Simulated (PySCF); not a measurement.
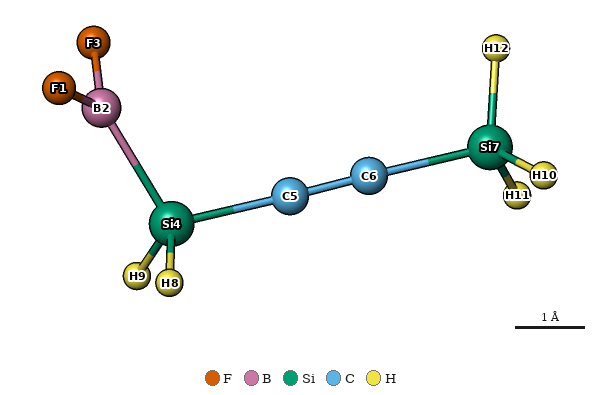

*The structure as given in the input (ball-and-stick view, seen at a tilt; atoms are numbered from 1 in the order of the input).*

Geometry relaxation of C2H5BF2Si2

C2H5BF2Si2, computed with PBE0-D3(BJ)/def2-SVP geometry optimisation, gas phase (PySCF 2.14.0).

What the program printed:
```
step   0  E = -881.81982888  max force = 0.022328
step   1  E = -881.82339832  max force = 0.004804
step   2  E = -881.82367881  max force = 0.002296
step   3  E = -881.82373884  max force = 0.002105
step   4  E = -881.82378582  max force = 0.001265
step   5  E = -881.82368522  max force = 0.002135
step   6  E = -881.82368589  max force = 0.002533
step   7  E = -881.82373642  max force = 0.002183
step   8  E = -881.82379258  max force = 0.001466
step   9  E = -881.82384667  max force = 0.000757
step  10  E = -881.82387066  max force = 0.001126
step  11  E = -881.82388538  max force = 0.000987
step  12  E = -881.82390087  max force = 0.000405
step  13  E = -881.82390958  max force = 0.000280
optimisation converged
```

Trajectory as extended XYZ (Å, eV, eV/Å), 14 frames, from step=0 to step=13:
```
12
Properties=species:S:1:pos:R:3:forces:R:3 step=0 energy=-23995.53976
F    -3.8111   -0.4138    0.6497   -0.1840  -0.4004   0.5152
B    -2.8802   -0.2436   -0.2565   -0.5498   0.8676  -0.3603
F    -3.1192    0.7986   -1.0462    0.4723  -0.3216  -0.0575
Si   -1.2605   -1.4286   -0.4100    0.1380   0.2048   0.3670
C     0.2360   -0.4241   -0.1698   -0.1874  -0.0029  -0.0322
C     1.2228    0.2703    0.0024    0.7947   0.5116   0.1210
Si    2.7501    1.3002    0.2541   -1.1482  -0.4296   0.2262
H    -1.2530   -2.4923    0.6006   -0.1314  -0.3224   0.3838
H    -1.1745   -2.0609   -1.7103   -0.0523  -0.3431  -0.8777
H     3.3362    0.9230    1.5472    0.2582  -0.0743   0.3352
H     3.6517    1.0315   -0.8452    0.6197  -0.1126  -0.6157
H     2.3413    2.7114    0.2722   -0.0298   0.4230  -0.0050
12
Properties=species:S:1:pos:R:3:forces:R:3 step=1 energy=-23995.63689
F    -3.7805   -0.3263    0.8094    0.0039   0.0337  -0.1563
B    -2.8542   -0.1486   -0.1159    0.1342  -0.1078   0.2470
F    -2.9022    0.9652   -0.8120   -0.1329   0.0952  -0.0942
Si   -1.3144   -1.4608   -0.3777   -0.1345  -0.0768  -0.1110
C     0.2193   -0.4742   -0.1870    0.0526  -0.0537   0.0297
C     1.2221    0.2143   -0.0468    0.0734   0.0734  -0.0331
Si    2.7316    1.2478    0.1403    0.0431  -0.0531  -0.0182
H    -1.3705   -2.5491    0.6436    0.0563   0.0236  -0.0195
H    -1.3341   -2.0739   -1.7487   -0.0131   0.0694   0.1195
H     3.4009    0.9020    1.4277   -0.0031   0.0082   0.0000
H     3.6707    0.9781   -0.9916   -0.0639   0.0000   0.0377
H     2.3563    2.6912    0.1425   -0.0160  -0.0120  -0.0015
12
Properties=species:S:1:pos:R:3:forces:R:3 step=2 energy=-23995.64453
F    -3.8134   -0.3352    0.7903    0.0424  -0.0969   0.0392
B    -2.8641   -0.1468   -0.1065   -0.1181   0.0129   0.0301
F    -2.9675    0.9507   -0.8264    0.0676   0.0239  -0.0816
Si   -1.3127   -1.4456   -0.3690   -0.0224   0.0566   0.0316
C     0.2283   -0.4648   -0.1847    0.0387  -0.0237   0.0103
C     1.2355    0.2185   -0.0478   -0.0141   0.0002  -0.0248
Si    2.7501    1.2393    0.1397    0.0255  -0.0094   0.0053
H    -1.3465   -2.5340    0.6505    0.0163   0.0030  -0.0009
H    -1.3407   -2.0537   -1.7343   -0.0277   0.0244   0.0008
H     3.4240    0.8871    1.4228   -0.0003   0.0067  -0.0031
H     3.6744    0.9673   -0.9988   -0.0057  -0.0007  -0.0057
H     2.3774    2.6829    0.1479   -0.0022   0.0028  -0.0011
12
Properties=species:S:1:pos:R:3:forces:R:3 step=3 energy=-23995.64616
F    -3.8307   -0.3772    0.7979    0.0099   0.0509   0.0042
B    -2.8864   -0.1517   -0.0945   -0.0316  -0.0649  -0.1082
F    -3.0140    0.9264   -0.8430   -0.0169  -0.0293   0.1052
Si   -1.3156   -1.4240   -0.3566    0.0658   0.0893   0.0982
C     0.2308   -0.4461   -0.1839    0.0097  -0.0058  -0.0084
C     1.2435    0.2305   -0.0534   -0.0389  -0.0287  -0.0117
Si    2.7685    1.2350    0.1314   -0.0052   0.0081   0.0110
H    -1.3266   -2.5112    0.6631   -0.0036  -0.0180   0.0076
H    -1.3562   -2.0294   -1.7185   -0.0200  -0.0117  -0.0656
H     3.4451    0.8763    1.4111    0.0009   0.0027  -0.0053
H     3.6803    0.9559   -1.0131    0.0240  -0.0012  -0.0252
H     2.4063    2.6813    0.1435    0.0060   0.0087  -0.0018
12
Properties=species:S:1:pos:R:3:forces:R:3 step=4 energy=-23995.64744
F    -3.8413   -0.3998    0.8111   -0.0077   0.0036   0.0155
B    -2.9034   -0.1661   -0.0853   -0.0064   0.0040  -0.0499
F    -3.0475    0.9142   -0.8269   -0.0022  -0.0325   0.0651
Si   -1.3144   -1.4146   -0.3468    0.0579   0.0415   0.0497
C     0.2315   -0.4342   -0.1843   -0.0225   0.0028  -0.0096
C     1.2467    0.2397   -0.0605   -0.0095  -0.0133  -0.0071
Si    2.7788    1.2364    0.1179   -0.0109   0.0078  -0.0023
H    -1.3131   -2.5026    0.6728   -0.0058  -0.0104  -0.0011
H    -1.3618   -2.0198   -1.7107   -0.0088  -0.0077  -0.0362
H     3.4567    0.8769    1.3967    0.0004   0.0001  -0.0065
H     3.6867    0.9503   -1.0291    0.0116   0.0006  -0.0131
H     2.4258    2.6852    0.1289    0.0038   0.0035  -0.0046
12
Properties=species:S:1:pos:R:3:forces:R:3 step=5 energy=-23995.64470
F    -3.8717   -0.5068    0.8726   -0.0239  -0.0846   0.0237
B    -2.9541   -0.2211   -0.0284    0.0480   0.1098   0.0723
F    -3.1615    0.8617   -0.7479    0.0316  -0.0023  -0.0217
Si   -1.3057   -1.3837   -0.3066    0.0021  -0.0910  -0.0722
C     0.2314   -0.3868   -0.1858   -0.0687   0.0385  -0.0021
C     1.2537    0.2804   -0.0913    0.0430   0.0143   0.0027
Si    2.8083    1.2503    0.0546   -0.0180   0.0115  -0.0249
H    -1.2572   -2.4758    0.7091   -0.0032   0.0019  -0.0151
H    -1.3775   -1.9860   -1.6762    0.0150   0.0032   0.0406
H     3.4947    0.8913    1.3289   -0.0012  -0.0033  -0.0070
H     3.6974    0.9355   -1.1022   -0.0183   0.0058   0.0139
H     2.4871    2.7069    0.0571   -0.0063  -0.0038  -0.0101
12
Properties=species:S:1:pos:R:3:forces:R:3 step=6 energy=-23995.64472
F    -3.8688   -0.5560    0.9051   -0.0185  -0.0853   0.0033
B    -2.9565   -0.2459    0.0065    0.0596   0.0979   0.1146
F    -3.1741    0.8477   -0.6916    0.0190   0.0191  -0.0529
Si   -1.2976   -1.3866   -0.2903   -0.0398  -0.1303  -0.1074
C     0.2294   -0.3759   -0.1859   -0.0514   0.0374   0.0070
C     1.2500    0.2956   -0.1054    0.0503   0.0266   0.0029
Si    2.8046    1.2681    0.0205   -0.0088   0.0100  -0.0234
H    -1.2343   -2.4829    0.7205    0.0105   0.0098  -0.0165
H    -1.3783   -1.9849   -1.6629    0.0171   0.0093   0.0651
H     3.4994    0.9174    1.2925   -0.0007   0.0008  -0.0044
H     3.6865    0.9442   -1.1399   -0.0268   0.0090   0.0206
H     2.4845    2.7250    0.0147   -0.0105  -0.0043  -0.0088
12
Properties=species:S:1:pos:R:3:forces:R:3 step=7 energy=-23995.64609
F    -3.8620   -0.5534    0.9079   -0.0181  -0.0519  -0.0155
B    -2.9497   -0.2436    0.0087    0.0643   0.0717   0.0998
F    -3.1604    0.8515   -0.6897   -0.0015   0.0033  -0.0224
Si   -1.2969   -1.3921   -0.2912   -0.0403  -0.1123  -0.0925
C     0.2286   -0.3794   -0.1853   -0.0281   0.0358   0.0064
C     1.2479    0.2942   -0.1048    0.0289   0.0160   0.0009
Si    2.7993    1.2708    0.0195   -0.0052   0.0119  -0.0150
H    -1.2358   -2.4894    0.7182    0.0138   0.0087  -0.0107
H    -1.3774   -1.9897   -1.6629    0.0149   0.0067   0.0485
H     3.4959    0.9219    1.2911    0.0005   0.0027  -0.0044
H     3.6806    0.9485   -1.1410   -0.0202   0.0088   0.0135
H     2.4748    2.7266    0.0134   -0.0090  -0.0013  -0.0087
12
Properties=species:S:1:pos:R:3:forces:R:3 step=8 energy=-23995.64762
F    -3.8522   -0.5512    0.9129   -0.0138  -0.0300  -0.0192
B    -2.9386   -0.2431    0.0141    0.0469   0.0397   0.0754
F    -3.1424    0.8545   -0.6829   -0.0076  -0.0054  -0.0023
Si   -1.2946   -1.4024   -0.2922   -0.0349  -0.0737  -0.0648
C     0.2275   -0.3847   -0.1843   -0.0042   0.0246   0.0036
C     1.2442    0.2932   -0.1044    0.0067   0.0062  -0.0009
Si    2.7903    1.2775    0.0165   -0.0031   0.0122  -0.0028
H    -1.2347   -2.5012    0.7149    0.0175   0.0063  -0.0015
H    -1.3741   -1.9988   -1.6628    0.0095   0.0033   0.0225
H     3.4908    0.9325    1.2871    0.0011   0.0054  -0.0048
H     3.6704    0.9580   -1.1448   -0.0107   0.0085   0.0031
H     2.4583    2.7314    0.0098   -0.0075   0.0029  -0.0083
12
Properties=species:S:1:pos:R:3:forces:R:3 step=9 energy=-23995.64909
F    -3.8338   -0.5815    0.9380    0.0001  -0.0053  -0.0201
B    -2.9215   -0.2627    0.0413    0.0093  -0.0168   0.0389
F    -3.1261    0.8410   -0.6455   -0.0071  -0.0001   0.0097
Si   -1.2834   -1.4239   -0.2867   -0.0270  -0.0228  -0.0256
C     0.2265   -0.3874   -0.1835    0.0238   0.0006  -0.0030
C     1.2359    0.3023   -0.1111   -0.0092   0.0045   0.0006
Si    2.7708    1.3049   -0.0046   -0.0017   0.0079   0.0081
H    -1.2110   -2.5250    0.7165    0.0227   0.0034   0.0064
H    -1.3648   -2.0172   -1.6569    0.0000   0.0021  -0.0002
H     3.4842    0.9714    1.2620   -0.0001   0.0102  -0.0041
H     3.6455    0.9892   -1.1703   -0.0033   0.0096  -0.0051
H     2.4226    2.7547   -0.0153   -0.0075   0.0068  -0.0056
12
Properties=species:S:1:pos:R:3:forces:R:3 step=10 energy=-23995.64975
F    -3.8085   -0.6497    0.9789    0.0090   0.0136  -0.0225
B    -2.9024   -0.3080    0.0845   -0.0164  -0.0579   0.0131
F    -3.1170    0.8054   -0.5828   -0.0075   0.0099   0.0069
Si   -1.2613   -1.4540   -0.2748   -0.0181   0.0125   0.0067
C     0.2284   -0.3872   -0.1845    0.0432  -0.0212  -0.0117
C     1.2249    0.3220   -0.1248   -0.0200   0.0045   0.0060
Si    2.7411    1.3538   -0.0404    0.0017   0.0046   0.0122
H    -1.1600   -2.5568    0.7236    0.0249   0.0007   0.0090
H    -1.3494   -2.0427   -1.6455   -0.0064  -0.0003  -0.0112
H     3.4743    1.0403    1.2200   -0.0020   0.0140  -0.0003
H     3.6084    1.0458   -1.2132    0.0002   0.0110  -0.0075
H     2.3664    2.7968   -0.0571   -0.0085   0.0087  -0.0006
12
Properties=species:S:1:pos:R:3:forces:R:3 step=11 energy=-23995.65015
F    -3.7990   -0.6694    0.9862    0.0070   0.0071  -0.0131
B    -2.8941   -0.3252    0.0919   -0.0214  -0.0507  -0.0022
F    -3.1110    0.7899   -0.5723   -0.0002   0.0037   0.0072
Si   -1.2518   -1.4677   -0.2743   -0.0049   0.0231   0.0181
C     0.2324   -0.3924   -0.1863    0.0337  -0.0254  -0.0157
C     1.2224    0.3259   -0.1274   -0.0155   0.0065   0.0078
Si    2.7276    1.3739   -0.0450    0.0011   0.0033   0.0075
H    -1.1398   -2.5699    0.7237    0.0185   0.0001   0.0065
H    -1.3415   -2.0557   -1.6450   -0.0072  -0.0007  -0.0122
H     3.4670    1.0685    1.2137   -0.0032   0.0136   0.0011
H     3.5959    1.0753   -1.2197    0.0001   0.0114  -0.0061
H     2.3369    2.8127   -0.0615   -0.0079   0.0080   0.0011
12
Properties=species:S:1:pos:R:3:forces:R:3 step=12 energy=-23995.65057
F    -3.7973   -0.6809    0.9865    0.0004  -0.0095  -0.0014
B    -2.8929   -0.3363    0.0924   -0.0131  -0.0208  -0.0092
F    -3.1132    0.7784   -0.5721    0.0080  -0.0043   0.0047
Si   -1.2466   -1.4729   -0.2743    0.0077   0.0126   0.0135
C     0.2373   -0.3963   -0.1893    0.0121  -0.0184  -0.0148
C     1.2236    0.3269   -0.1290   -0.0057   0.0095   0.0083
Si    2.7221    1.3847   -0.0444   -0.0002   0.0015  -0.0004
H    -1.1273   -2.5742    0.7242    0.0107  -0.0001   0.0026
H    -1.3389   -2.0613   -1.6451   -0.0048  -0.0006  -0.0051
H     3.4634    1.0834    1.2141   -0.0046   0.0123   0.0023
H     3.5931    1.0934   -1.2192   -0.0028   0.0118  -0.0023
H     2.3215    2.8209   -0.0598   -0.0076   0.0060   0.0018
12
Properties=species:S:1:pos:R:3:forces:R:3 step=13 energy=-23995.65081
F    -3.7942   -0.6909    0.9867   -0.0032  -0.0144   0.0013
B    -2.8903   -0.3457    0.0927   -0.0050  -0.0084  -0.0108
F    -3.1118    0.7686   -0.5722    0.0072  -0.0070   0.0050
Si   -1.2416   -1.4785   -0.2745    0.0127   0.0038   0.0101
C     0.2412   -0.4000   -0.1916    0.0035  -0.0108  -0.0126
C     1.2239    0.3281   -0.1301   -0.0023   0.0087   0.0073
Si    2.7161    1.3947   -0.0437   -0.0001   0.0011  -0.0035
H    -1.1173   -2.5793    0.7239    0.0070  -0.0007   0.0014
H    -1.3358   -2.0671   -1.6453   -0.0027  -0.0009  -0.0023
H     3.4589    1.0972    1.2147   -0.0053   0.0115   0.0026
H     3.5894    1.1101   -1.2186   -0.0043   0.0117  -0.0006
H     2.3063    2.8284   -0.0582   -0.0074   0.0053   0.0021
```

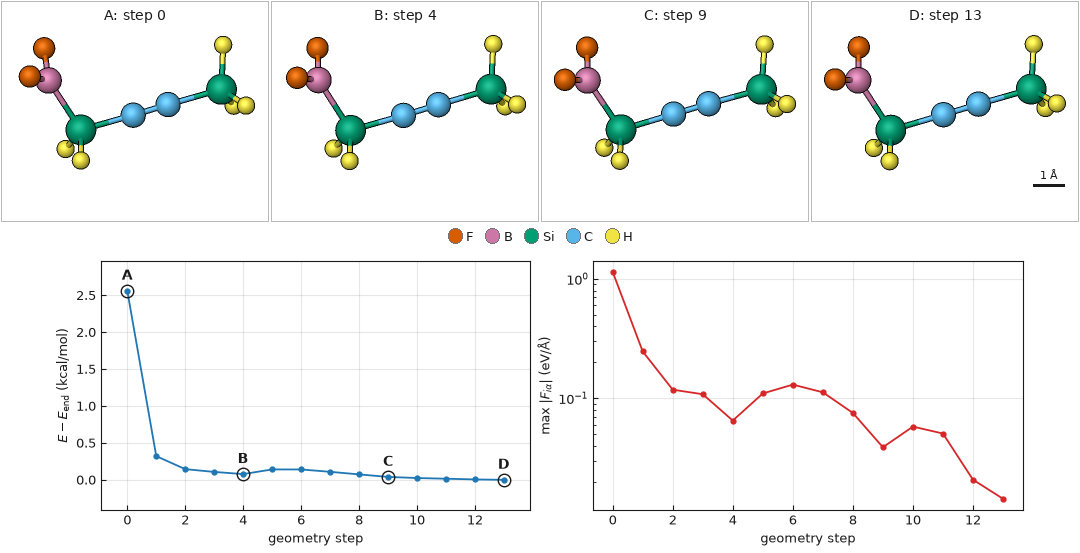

*Frames of the relaxation (ball-and-stick view, seen at a tilt) above the curves, on which the letters mark them (steps are counted from 0).*

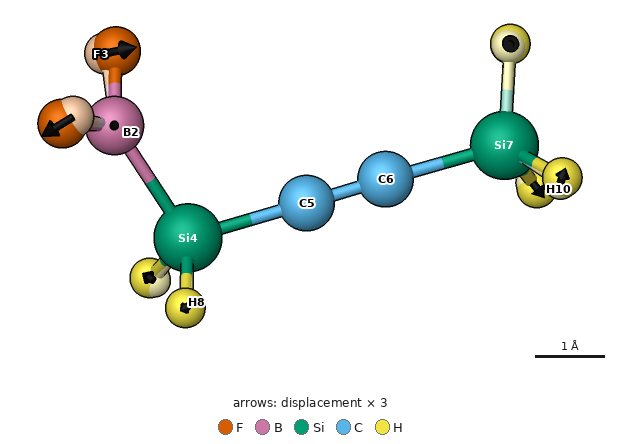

*Start (faint) and end (solid) with the displacements as black arrows, magnified 3 times (ball-and-stick view, seen at a tilt). The two geometries are laid on each other by the best rigid fit.*

The atom that moves furthest after the best rigid fit is F1 (0.19 Å). Largest moves by element: F 0.19 Å, H 0.11 Å, B 0.04 Å, C 0.02 Å, Si 0.02 Å. Among the contacts that change: Si4–H9 1.448 → 1.495 Å, Si4–H8 1.467 → 1.491 Å, C6–Si7 1.859 → 1.836 Å, B2–Si4 2.013 → 2.034 Å. Among the angles that change: F1–B2–F3 112.6° → 116.7°, F3–B2–Si4 124.1° → 121.1°, B2–Si4–H9 111.9° → 109.5°. The energy falls by 2.56 kcal/mol in 13 geometry steps. The largest force component goes from 1.1 to 0.014 eV/Å. (Atoms are counted from 1 in the order of the input.)

This output came from the following input.

The input:
```
{"job": {"xc": "PBE0", "basis": "def2-SVP", "d3": "d3bj", "grid": 1, "shake": 0.01, "kind": "geom"}, "charge": 0, "multiplicity": 1}
F     -3.811090    -0.413780     0.649680
B     -2.880220    -0.243580    -0.256500
F     -3.119210     0.798630    -1.046230
Si    -1.260460    -1.428640    -0.410010
C      0.235970    -0.424130    -0.169840
C      1.222780     0.270260     0.002420
Si     2.750110     1.300190     0.254100
H     -1.252960    -2.492300     0.600600
H     -1.174480    -2.060860    -1.710320
H      3.336230     0.923040     1.547170
H      3.651670     1.031490    -0.845160
H      2.341350     2.711420     0.272240
```

The first line tells a small driver script what to run in PySCF; the rest is the geometry in Å.

Launch command:
```bash
OMP_NUM_THREADS=1 python <driver script> task.json out
```

Key numbers:

| quantity | value |
| --- | --- |
| outcome | converged |
| total energy | −881.823910 hartree |
| dipole moment | 0.71 D |
| point group | C1 |
| hardware | 1 CPU thread, shared host |
| wall time | 100 s |
| peak memory | 0.53 GiB |

Hardware: one thread of Arm Neoverse V1. The machine was shared with other jobs.
